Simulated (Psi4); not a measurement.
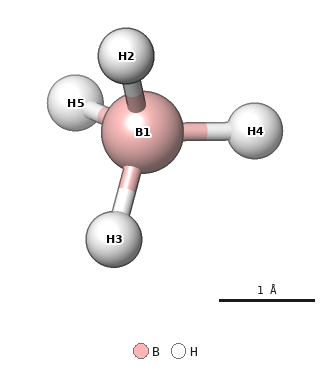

*The structure (ball-and-stick view, seen at a tilt; atoms are numbered from 1 in the order of the input).*

Bond lengths as drawn: B–H 1.23 Å.

**Field calculation, with input and output: BH₄ (charge −1)**

System: BH₄, charge −1.
Method: ACPF/def2-TZVPP, RHF, in an applied electric field (Psi4 1.11).

The geometry comes from this level: GFN2-xTB.

## Input (calc.in)
```
memory 1600 MB

molecule mol {
  -1 1
  B
  H 1 r2
  H 1 r3 2 a3
  H 1 r4 2 a4 3 d4
  H 1 r5 2 a5 4 d5

  r2 = 1.228162
  r3 = 1.228559
  a3 = 109.50082
  r4 = 1.229057
  a4 = 109.46362
  d4 = -119.99098
  r5 = 1.229359
  a5 = 109.45086
  d5 = -120.05649
  symmetry c1
  no_reorient
  no_com
}

set globals {
  basis          def2-TZVPP
  scf_type       direct
  freeze_core    true
  perturb_h      true
  perturb_with   dipole
  perturb_dipole [0.002, 0.0, 0.0]
}

energy("acpf")
```

Hardware: 1 thread of AMD EPYC (Zen 3), 24 GiB of memory available, shared host.

Launch command:
```bash
psi4 -n 1 calc.in calc.out
```

## Output
```
Psi4 1.11 release

   => Loading Basis Set <=

    Name: DEF2-TZVPP
    Role: ORBITAL
    Keyword: BASIS

         ---------------------------------------------------------
                                   SCF
                              RHF Reference
                        1 Threads,   1525 MiB Core
         ---------------------------------------------------------

  ==> Geometry <==

    Molecular point group: c1
    Full point group: C1

    Geometry (in Angstrom), charge = -1, multiplicity = 1:

       Center              X                  Y                   Z               Mass
    ------------   -----------------  -----------------  -----------------  -----------------
         B           -0.000047858171    -0.000004448527     0.000057784653    11.009305360000
         H           -0.000047858171    -0.000004448527     1.228219784653     1.007825032230
         H           -0.000047858171     1.158080369760    -0.410060210725     1.007825032230
         H           -1.003706957106    -0.579256645623    -0.409474161027     1.007825032230
         H            1.004325467781    -0.578770680672    -0.409316642402     1.007825032230

  Running in c1 symmetry.

  Rotational constants: A =      4.15722  B =      4.15357  C =      4.15192 [cm^-1]
  Rotational constants: A = 124630.33419  B = 124521.00621  C = 124471.46510 [MHz]
  Nuclear repulsion =   10.195336119775861

  Charge       = -1
  Multiplicity = 1
  Electrons    = 10
  Nalpha       = 5
  Nbeta        = 5

  ==> Algorithm <==

  SCF Algorithm Type is DIRECT.
  DIIS enabled.
  MOM disabled.
  Fractional occupation disabled.
  Guess Type is SAD.
  Energy threshold   = 1.00e-08
  Density threshold  = 1.00e-08
  Integral threshold = 1.00e-12

  ==> Primary Basis <==

  Basis Set: DEF2-TZVPP
    Blend: DEF2-TZVPP
    Number of shells: 35
    Number of basis functions: 87
    Number of Cartesian functions: 96
    Spherical Harmonics?: true
    Max angular momentum: 3

   => Loading Basis Set <=

    Name: (DEF2-TZVPP AUX)
    Role: JKFIT
    Keyword: DF_BASIS_SCF

  Starting with a DF guess...

  ==> Integral Setup <==

  DFHelper Memory: AOs need 0.010 GiB; user supplied 1.118 GiB.
  SCF_SUBTYPE=INCORE selected. In-core MEM_DF algorithm will be used.
  Using in-core AOs.

  ==> MemDFJK: Density-Fitted J/K Matrices <==

    J tasked:                   Yes
    K tasked:                   Yes
    wK tasked:                   No
    Memory [MiB]:              1144
    Algorithm:                 Core
    Schwarz Cutoff:           1E-12
    Mask sparsity (%):       0.0000
    Fitting Condition:        1E-10

   => Auxiliary Basis Set <=

  Basis Set: (DEF2-TZVPP AUX)
    Blend: DEF2-UNIVERSAL-JKFIT
    Number of shells: 49
    Number of basis functions: 147
    Number of Cartesian functions: 169
    Spherical Harmonics?: true
    Max angular momentum: 4

  Perturbing V by 0.002000 mu(x).
  Minimum eigenvalue in the overlap matrix is 2.7487877882E-03.
  Reciprocal condition number of the overlap matrix is 4.1207245581E-04.
    Using symmetric orthogonalization.

  ==> Pre-Iterations <==

  SCF Guess: Superposition of Atomic Densities via on-the-fly atomic UHF (no occupation information).

   -------------------------
    Irrep   Nso     Nmo
   -------------------------
     A         87      87
   -------------------------
    Total      87      87
   -------------------------

  ==> Iterations <==

                           Total Energy        Delta E     RMS |[F,P]|

   @DF-RHF iter SAD:   -26.29275669692679   -2.62928e+01   0.00000e+00
   @DF-RHF iter   1:   -26.89763070602485   -6.04874e-01   3.94010e-03 DIIS/ADIIS
   @DF-RHF iter   2:   -26.97700771036213   -7.93770e-02   1.38390e-03 DIIS/ADIIS
   @DF-RHF iter   3:   -26.98645694304473   -9.44923e-03   1.85635e-04 DIIS/ADIIS
   @DF-RHF iter   4:   -26.98690243713481   -4.45494e-04   2.43669e-05 DIIS
   @DF-RHF iter   5:   -26.98691241360300   -9.97647e-06   2.73382e-06 DIIS
   @DF-RHF iter   6:   -26.98691254339255   -1.29790e-07   2.71698e-07 DIIS
   @DF-RHF iter   7:   -26.98691254442807   -1.03552e-09   2.60743e-08 DIIS
   @DF-RHF iter   8:   -26.98691254443617   -8.09663e-12   5.04816e-09 DIIS

  DF guess converged.

  ==> DirectJK: Integral-Direct J/K Matrices <==

    J tasked:                  Yes
    K tasked:                  Yes
    wK tasked:                  No
    Integrals threads:           1
    Screening Type:           CSAM
    Screening Cutoff:        1E-12
    Incremental Fock:           No

   @RHF iter   9:   -26.98691147328515   -2.69869e+01   2.67284e-06 DIIS
   @RHF iter  10:   -26.98691148998320   -1.66980e-08   2.98278e-07 DIIS
   @RHF iter  11:   -26.98691149033145   -3.48251e-10   3.58563e-08 DIIS
   @RHF iter  12:   -26.98691149034234   -1.08962e-11   1.14510e-08 DIIS
   @RHF iter  13:   -26.98691149034349   -1.15108e-12   2.37267e-09 DIIS
  Energy and wave function converged.

  ==> Post-Iterations <==

    Orbital Energies [Eh]
    ---------------------

    Doubly Occupied:

       1A     -7.282907     2A     -0.450326     3A     -0.189681
       4A     -0.189007     5A     -0.187959

    Virtual:

       6A      0.317951     7A      0.360982     8A      0.363410
       9A      0.366337    10A      0.478990    11A      0.482124
      12A      0.485105    13A      0.545719    14A      0.764741
      15A      0.764820    16A      0.789651    17A      0.789866
      18A      0.789984    19A      1.014758    20A      1.031206
      21A      1.127578    22A      1.127701    23A      1.127837
      24A      1.174881    25A      1.175260    26A      1.176173
      27A      1.251348    28A      1.251931    29A      1.253070
      30A      1.587652    31A      1.587989    32A      1.588910
      33A      1.720183    34A      1.720687    35A      1.871591
      36A      1.873305    37A      1.873834    38A      2.008116
      39A      2.332913    40A      2.332966    41A      2.537920
      42A      2.538329    43A      2.538455    44A      2.587968
      45A      2.608609    46A      2.609071    47A      2.609144
      48A      2.830300    49A      2.830411    50A      2.831056
      51A      3.491395    52A      3.493094    53A      3.493243
      54A      3.744191    55A      3.820376    56A      3.820737
      57A      3.821744    58A      3.856918    59A      3.857252
      60A      4.319431    61A      4.319572    62A      4.320504
      63A      4.506284    64A      4.506329    65A      4.507651
      66A      4.565169    67A      4.565938    68A      4.566280
      69A      4.642833    70A      4.643385    71A      4.747441
      72A      4.750329    73A      4.750715    74A      4.750888
      75A      5.054076    76A      5.055330    77A      5.055839
      78A      5.143349    79A      5.145486    80A      5.146045
      81A      5.269310    82A      5.270335    83A      5.385231
      84A      5.623057    85A      5.624203    86A      5.624484
      87A     17.078173

    Final Occupation by Irrep:
              A
    DOCC [     5 ]
    NA   [     5 ]
    NB   [     5 ]

  @RHF Final Energy:   -26.98691149034349

   => Energetics <=

    Nuclear Repulsion Energy =             10.1953361197758614
    One-Electron Energy =                 -57.7647351041582482
    Two-Electron Energy =                  20.5824874940388938
    Total Energy =                        -26.9869114903434948

Computation Completed

Properties will be evaluated at   0.000000,   0.000000,   0.000000 [a0]

Properties computed using the SCF density matrix

 Multipole Moments:

 ------------------------------------------------------------------------------------
     Multipole            Electronic (a.u.)      Nuclear  (a.u.)        Total (a.u.)
 ------------------------------------------------------------------------------------

 L = 1.  Multiply by 2.5417464519 to convert [e a0] to [Debye]
 Dipole X            :         -0.0566253            0.0005357           -0.0560895
 Dipole Y            :          0.0005940            0.0000498            0.0006437
 Dipole Z            :          0.0017305           -0.0006469            0.0010836
 Magnitude           :                                                    0.0561037

 ------------------------------------------------------------------------------------

	total time  =          2 seconds =       0.03 minutes
 MINTS: Wrapper to libmints.

   Calculation information:
      Number of threads:                 1
      Number of atoms:                   5
      Number of AO shells:              35
      Number of SO shells:              35
      Number of primitives:             52
      Number of atomic orbitals:        96
      Number of basis functions:        87

      Number of irreps:                  1
      Integral cutoff                 1.00e-12
      Number of functions per irrep: [  87 ]

 OEINTS: Overlap, kinetic, potential, dipole, and quadrupole integrals
         stored in file 35.

      Computing two-electron integrals...done
      Computed 6382307 non-zero two-electron integrals.
        Stored in file 33.

        ==> Transform all two-electron integrals <==

	Presorting SO-basis two-electron integrals.
	Sorting File: SO Ints (nn|nn) nbuckets = 1
	Constructing frozen core operators
	Starting first half-transformation.
	Sorting half-transformed integrals.
	First half integral transformation complete.
	Starting second half-transformation.
	Two-electron integral transformation complete.

	total time  =          3 seconds =       0.05 minutes

        **********************************************************
        *                                                        *
        *                   CCSD Integral Sort                   *
        *                                                        *
        **********************************************************

        CC integral sort will use                    530.11 mb

        Number of (ab|cd) temporary files:                2
        Number of (ab|ci) temporary files:                3
        Starting temporary file number:                 270

        Initial sort........done.

        Sort (IJ|KL)........done.
        Sort (IJ|KA) 1/2....done.
        Sort (IJ|KA) 2/2....done.
        Sort (IA|JB)........done.
        Sort (IJ|AB)........done.
        Sort (IA|BC) 1/3....done.
        Sort (IA|BC) 2/3....done.
        Sort (IA|BC) 3/3....done.
        Sort (AB|CD) 1/2....done.
        Sort (AB|CD) 2/2....done.

	total time  =          3 seconds =       0.05 minutes

        *******************************************************
        *                                                     *
        *                        ACPF                         *
        *          Averaged Coupled Pair Functional           *
        *                                                     *
        *                                                     *
        *******************************************************

  ==> Input parameters <==

        Freeze core orbitals?                 yes
        Use frozen natural orbitals?           no
        r_convergence:                  1.000e-07
        e_convergence:                  1.000e-06
        Number of DIIS vectors:                 8
        Number of frozen core orbitals:         1
        Number of active occupied orbitals:     4
        Number of active virtual orbitals:     82
        Number of frozen virtual orbitals:      0

  ==> Memory <==

        available memory =                           1525.88 mb
        minimum memory requirements for QCISD =         2.58 mb
        (T) algorithm:                                  1.69 mb (low-memory)
        memory requirements for QCISD(T) =              1.69 mb

  ==> Define tiling <==

        v(ab,cd) diagrams will be evaluated in   1 blocks.
        v(ab,ci) diagrams will be evaluated in   1 blocks over ov2.
        v(ab,ci) diagrams will be evaluated in   1 blocks over ov.

  Allocate cpu memory (    90.93 mb).....done.
  Initialize cpu memory..................done.

  Begin ACPF iterations

   Iter  DIIS          Energy       d(Energy)          |d(T)|     time
      0   0 1   -0.1663626773   -0.1663626773    0.2310121932        0
      1   1 1   -0.1850228483   -0.0186601711    0.0453141064        1
      2   2 1   -0.1918864255   -0.0068635772    0.0157633557        0
      3   3 1   -0.1928135273   -0.0009271018    0.0040737957        0
      4   4 1   -0.1928707014   -0.0000571741    0.0014906766        0
      5   5 1   -0.1928794162   -0.0000087148    0.0003659167        0
      6   6 1   -0.1928799037   -0.0000004875    0.0000857009        0
      7   7 1   -0.1928799282   -0.0000000245    0.0000234936        0
      8   8 1   -0.1928799301   -0.0000000019    0.0000056681        0
      9   8 2   -0.1928799302   -0.0000000001    0.0000015800        0
     10   8 3   -0.1928799302   -0.0000000000    0.0000004766        1
     11   8 4   -0.1928799302   -0.0000000000    0.0000001287        0
     12   8 5   -0.1928799302   -0.0000000000    0.0000000338        0

  ACPF iterations converged!

  ACPF variational energy:      -0.192879930210
  ACPF transition energy:       -0.192879931142

        OS SCS-MP2 correlation energy:          -0.170417331744
        SS SCS-MP2 correlation energy:          -0.008116078047
        SCS-MP2 correlation energy:             -0.178533409791
      * SCS-MP2 total energy:                  -27.165444900135

        OS MP2 correlation energy:              -0.142014443120
        SS MP2 correlation energy:              -0.024348234140
        MP2 correlation energy:                 -0.166362677261
      * MP2 total energy:                      -27.153274167604

        OS ACPF correlation energy:             -0.167499158502
        SS ACPF correlation energy:             -0.025380772639
        ACPF correlation energy:                -0.192879930210
      * ACPF total energy:                     -27.179791420553

  Total time for ACPF iterations:       0.91 s (user)
                                        0.50 s (system)
                                           2 s (total)

  Time per iteration:                   0.08 s (user)
                                        0.04 s (system)
                                        0.17 s (total)

	total time  =          2 seconds =       0.03 minutes

    Psi4 run time: 0:00:11.16
```

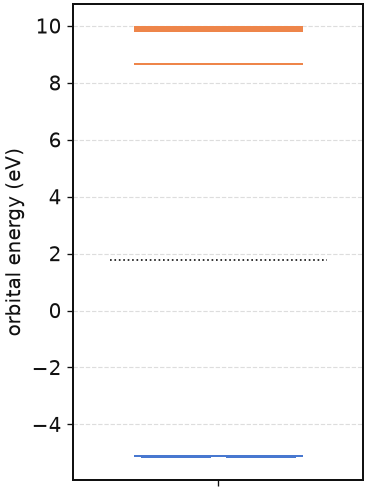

*Orbital energies near the frontier; the dotted line parts filled from empty levels, and levels within 0.02 eV of each other stand side by side.*

Highest filled −5.11 eV, lowest empty 8.65 eV, 13.76 eV apart.

## Summary

| quantity | value |
| --- | --- |
| outcome | converged |
| total energy | −27.179791 hartree |
| SCF energy | −26.986911 hartree |
| MP2 energy | −27.153274 hartree |
| correlation energy | −0.192880 hartree |
| basis functions | 87 |
| HOMO | −5.11 eV |
| LUMO | 8.65 eV |
| wall time | 13 s |
| peak memory | 0.62 GiB |
